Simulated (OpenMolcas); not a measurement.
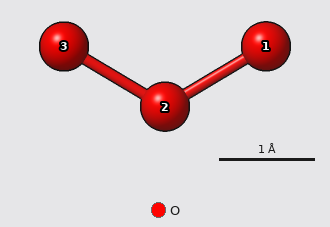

**Figure 1.** The structure as given in the input (ball-and-stick view, seen on its broad side; atoms are numbered from 1 in the order of the input).

Run report: O3, single-point calculation (part 1 of 4)

System: O3, multiplicity 3, SMILES O=[O+][O-].
Method: ROMP2/ANO-XS-VDZP, ROHF, DKH2 (OpenMolcas 26.06).

The geometry is that of the parent species in another charge or spin state. The geometry comes from this level: PBE0-D4/def2-TZVP.

The input
```
&gateway
 coord
 3
 bohr
 O      1.60381056    -1.01270423     0.77384285
 O     -0.43255831    -0.60017702    -0.30122234
 O     -1.17125225     1.61288125    -0.47262050
 basis = ANO-XS-VDZP
 group = NoSym
 ricd
 cdthreshold = 0.001

&seward
 relativistic = R02E00

&scf
 uhf
 spin = 3
 prorbitals = 0

&rasscf
 fileorb = $Project.UnaOrb
 spin = 3
 nactel = 2 0 0
 inactive = 11
 ras2 = 2
 outorbitals = Canonical
 orblisting = Nothing

&caspt2
 ipea = 0.0
 frozen = 3
```

Run as:
```bash
export MOLCAS_MEM=1860
pymolcas job.inp > job.log
```

What the program printed
```
--- Start Module: gateway ---

                                              &GATEWAY

                       available to each process: 1.9 GB of memory, 1 thread

++    Symmetry information:
      ---------------------

                    Character Table for C1

                             E
                    a        1  x, y, xy, Rz, z, xz, Ry, yz, Rx, I
--

++    Basis set information:
      ----------------------

      Basis set label: O.ANO-XS...3S2P1D.

      Electronic valence basis set:
      ------------------
      Associated Effective Charge   8.000000 au
      Associated Actual Charge      8.000000 au
      Nuclear Model: Finite nucleus - Gaussian distribution
        Gaussian exponent, Xi/bohr**(-2):  5.86314E+08

      Shell  nPrim  nBasis  Cartesian Spherical Contaminant
         s       8       3        X
         p       4       2        X
         d       1       1                 X
--

++    Molecular structure info:
      -------------------------

                    ************************************************
                    **** Cartesian Coordinates / bohr, angstrom ****
                    ************************************************

     Center  Label                x              y              z                     x              y              z
        1      O1               1.603811      -1.012704       0.773843              0.848700      -0.535900       0.409500
        2      O2              -0.432558      -0.600177      -0.301222             -0.228900      -0.317600      -0.159400
        3      O3              -1.171252       1.612881      -0.472620             -0.619800       0.853500      -0.250100

                    ***************************************
                    *    InterNuclear Distances / bohr    *
                    ***************************************

               1 O1            2 O2            3 O3
    1 O1       0.000000
    2 O2       2.339389        0.000000
    3 O3       4.018500        2.339374        0.000000

                    *******************************************
                    *    InterNuclear Distances / angstrom    *
                    *******************************************

               1 O1            2 O2            3 O3
    1 O1       0.000000
    2 O2       1.237951        0.000000
    3 O3       2.126499        1.237944        0.000000

                    **************************************
                    *    Valence Bond Angles / degree    *
                    **************************************
                          Atom centers                 Phi
                      1 O1       2 O2       3 O3       118.38
--

            Nuclear Potential Energy             70.64164835 au

--- Stop Module: gateway /rc=_RC_ALL_IS_WELL_ ---

--- Start Module: seward ---

                                              &SEWARD

                       available to each process: 1.9 GB of memory, 1 thread

               SEWARD will generate:
                  Multipole Moment integrals up to order  2
                  Kinetic Energy integrals
                  Nuclear Attraction integrals (finite nuclei - Gaussian type)
                  One-Electron Hamiltonian integrals
                  Velocity integrals
                  Relativistic Douglas-Kroll-Hess integrals:
                    - Parametrization         : EXP
                    - DKH order of Hamiltonian: 2
                    - DKH order of Properties : 0
                         - multipole moment operators
                         - electric potential operators
                         - contact operators
                  Orbital angular momentum around (  0.0000   0.0000   0.0000 )
                  Velocity quadrupole around (  0.0000   0.0000   0.0000 )
                  RI decomposed two-electron repulsion integrals stored Cholesky style
                   - acCD auxiliary basis
                   - CD Threshold:   1.00E-03

                   Integrals are discarded if absolute value <: 1.00E-14
                   Integral cutoff threshold is set to       <: 1.00E-16

            Nuclear Potential Energy             70.64164835 au

      Basis set specifications :
      Symmetry species         a
      Basis functions           42

--- Stop Module: seward /rc=_RC_ALL_IS_WELL_ ---

--- Start Module: scf ---

                                                &SCF

                       available to each process: 1.9 GB of memory, 1 thread

++    Input section:
      --------------

      Header of the integral files:

      Cartesian coordinates in angstrom:
      -----------------------------------------------------
      No.  Label        X            Y            Z
      -----------------------------------------------------
       1   O1         0.84870000  -0.53590000   0.40950000
       2   O2        -0.22890000  -0.31760000  -0.15940000
       3   O3        -0.61980000   0.85350000  -0.25010000
      -----------------------------------------------------
      Nuclear repulsion energy =   70.64164835
--

++    Orbital specifications:
      -----------------------

      Symmetry species               1
                                     a
      Frozen orbitals                0
      Start temperature = 0.500
      End temperature   = 0.010
      Temperature Factor= 0.460
      Deleted orbitals               0
      Total number of orbitals      42
      Number of basis functions     42
--

      Molecular charge                           0.000

++    Optimization specifications:
      ----------------------------

      SCF Algorithm: LK-RI/DF USCF
      LK screening threshold:                     4.50E-02
      Local-Exchange (LK) algorithm.
       - the density matrix is decomposed
      The actual AO density is used
      Number of density matrices in core                 5
      Maximum number of NDDO SCF iterations            400
      Maximum number of HF SCF iterations              400
      Threshold for SCF energy change             1.00E-09
      Threshold for density matrix                1.00E-04
      Threshold for Fock matrix                   1.50E-04
      Threshold for linear dependence             1.00E-09
      Threshold at which DIIS is turned on        1.50E-01
      Maximum depth in the DIIS procedure                5
      Maximum depth in the BFGS Hessian update          30
      Threshold at which QNR/C2DIIS is turned on  7.50E-02
      Threshold for Norm(delta) (QNR/C2DIIS)      1.00E-03
      All orbitals punched on: UHFORB
--

      Input vectors read from INPORB
      Orbital file label: *Guess orbitals

++ Convergence information
                               UHF SCF        iterations: Energy and convergence statistics

Iter     Tot. SCF        One-elec.       Two-elec.     Energy      Max Dij or  Max Fij      DNorm      TNorm      AccCon     Time
         Energy          Energy          Energy        Change      Delta Norm                                                in Sec.
   1  -221.256512245  -449.209802176   157.311641579   0.00E+00    1.06E-01*   6.19E-01*    8.04E+00   8.13E+01   None         0.
   2  -222.858626277  -446.419899420   152.919624793  -1.60E+00*   8.36E-02*   7.68E-02*    8.08E+00   8.03E+01   EDIIS        0.
   3  -224.027442020  -449.017750251   154.348659880  -1.17E+00*   4.52E-02*   5.49E-02*    7.35E+00   8.08E+01   EDIIS        0.
   4  -224.274204592  -448.604329836   153.688476893  -2.47E-01*   3.62E-02*   3.43E-02*    7.44E+00   8.07E+01   EDIIS        0.
   5  -224.354825916  -448.950684526   153.954210259  -8.06E-02*   6.41E-02*   2.51E-02*    7.53E+00   8.08E+01   EDIIS        0.
   6  -224.395617758  -448.834721582   153.797455472  -4.08E-02*   5.07E-02*   2.30E-02*    7.59E+00   8.07E+01   EDIIS        0.
   7  -224.398668545  -448.932887654   153.892570758  -3.05E-03*   4.35E-02*   1.70E-02*    7.60E+00   8.07E+01   EDIIS        0.

       Fermi aufbau procedure completed!
      nOcc(alpha)=   13
      nOcc(beta) =   11

   8  -224.399949475  -448.861476264   153.819878438  -1.28E-03*   1.78E-02*   1.18E-02*    7.59E+00   8.07E+01   c2DIIS       0.
   9  -224.400551310  -448.903826846   153.861627184  -6.02E-04*   3.30E-02*   8.08E-03*    7.60E+00   8.07E+01   QNRc2DIIS    0.
  10  -224.400875690  -448.878237744   153.835713702  -3.24E-04*   4.90E-02*   5.13E-03*    7.60E+00   8.07E+01   QNRc2DIIS    0.
  11  -224.401189448  -448.881445317   153.838607518  -3.14E-04*   1.58E-02*   2.13E-03*    7.60E+00   8.07E+01   QNRc2DIIS    0.
  12  -224.401221376  -448.885253156   153.842383429  -3.19E-05*   7.34E-03*   7.90E-04*    7.61E+00   8.07E+01   QNRc2DIIS    0.
  13  -224.401227759  -448.885019325   153.842143214  -6.38E-06*   1.48E-03*   1.57E-04*    7.60E+00   8.07E+01   QNRc2DIIS    0.
  14  -224.401228022  -448.884684232   153.841807859  -2.63E-07*   1.82E-04    4.20E-05     7.60E+00   8.07E+01   QNRc2DIIS    0.
  15  -224.401228032  -448.884910319   153.842033935  -1.03E-08*   2.39E-04    2.55E-05     7.60E+00   8.07E+01   QNRc2DIIS    0.
  16  -224.401228037  -448.884873384   153.841996996  -4.95E-09*   8.84E-05    1.15E-05     7.60E+00   8.07E+01   QNRc2DIIS    0.
  17  -224.401228039  -448.884842571   153.841966181  -1.31E-09*   1.19E-04    7.74E-06     7.60E+00   8.07E+01   QNRc2DIIS    0.
  18  -224.401228040  -448.884871943   153.841995552  -1.55E-09*   7.02E-05    1.12E-05     7.60E+00   8.07E+01   QNRc2DIIS    0.
  19  -224.401228041  -448.884821382   153.841944989  -1.11E-09*   3.25E-04    1.50E-05     7.60E+00   8.07E+01   QNRc2DIIS    0.
  20  -224.401228038  -448.884813718   153.841937328   2.88E-09*   2.96E-05    2.58E-06     7.60E+00   8.07E+01   QNRc2DIIS    0.
  21  -224.401228038  -448.884860726   153.841984336  -7.44E-11    4.33E-06    8.94E-07     7.60E+00   8.07E+01   QNRc2DIIS    0.

       Convergence after  21 Iterations
--

 *****************************************************************************************************************************
 *                                             SCF/KS-DFT Program, Final results                                             *
 *                                                       Final Results                                                       *
 *****************************************************************************************************************************

::    Total SCF energy                               -224.4012280384
      One-electron energy                            -448.8848607258
      Two-electron energy                             153.8419843362
      Nuclear repulsion energy                         70.6416483513
      Kinetic energy (interpolated)                   225.7626995840
      Virial theorem                                    0.9939694575
      Total spin, S(S+1)                                2.0634289477
      Total spin, S                                     1.0209960380
      Max non-diagonal density matrix element           0.0000019730
      Max non-diagonal Fock matrix element              0.0000003165

      No orbitals printed

++    Static properties:
      ------------------

      LoProp Charges per center

                   O1       O2       O3
      Nuclear      8.0000   8.0000   8.0000
      Electronic  -8.1864  -7.6272  -8.1864

      Total       -0.1864   0.3728  -0.1864
--

      No orbitals printed

++    Molecular charges:
      ------------------

      Mulliken charges per centre
      ---------------------------

                            O1                      O2                      O3
                     alpha        beta       alpha        beta       alpha        beta
      Total        4.3898      3.7256      4.2203      3.5488      4.3898      3.7256
      Total              8.1155                  7.7691                  8.1154

      Charge           -0.1155                  0.2309                 -0.1154

      Total electronic charge=   24.000000

      Total            charge=   -0.000000
--

++    Static properties:
      ------------------

      LoProp Charges per center

                   O1       O2       O3
      Nuclear      8.0000   8.0000   8.0000
      Electronic  -8.1864  -7.6272  -8.1864

      Total       -0.1864   0.3728  -0.1864
--

++    Natural Bond Order analysis
      ---------------------------
      Based on LoProp computed density
      -------------------------------------------------------------------------------------
      Atom A       Atom B       Bond Order
      -------------------------------------------------------------------------------------
      NBO located      0.999 non-bonded electrons on atom O1
      NBO located      1.009 non-bonded electrons on atom O1
      NBO located      1.000 non-bonded electrons on atom O2
      NBO located      0.999 non-bonded electrons on atom O3
      NBO located      0.910 non-bonded electrons on atom O3
      The remaining    7.205 electrons are to be considered as diffuse
--

++    Molecular orbitals:
      -------------------

      Title: Natural orbitals

      Molecular orbitals for symmetry species 1: a

          Orbital            1         2         3         4         5         6         7         8         9        10
          Energy          -20.8508  -20.6650  -20.6789   -1.2088   -1.7508   -1.0267   -1.1223   -0.5427   -0.8132   -0.8211
          Occ. No.          2.0000    2.0000    2.0000    1.9999    1.9997    1.9995    1.9986    1.9973    1.9962    1.9955
```

Timing: the OpenMolcas run behind this (3 atoms in its input) needed 3.9 s of wall time on one thread of Arm Neoverse V1. The host was shared with other jobs.
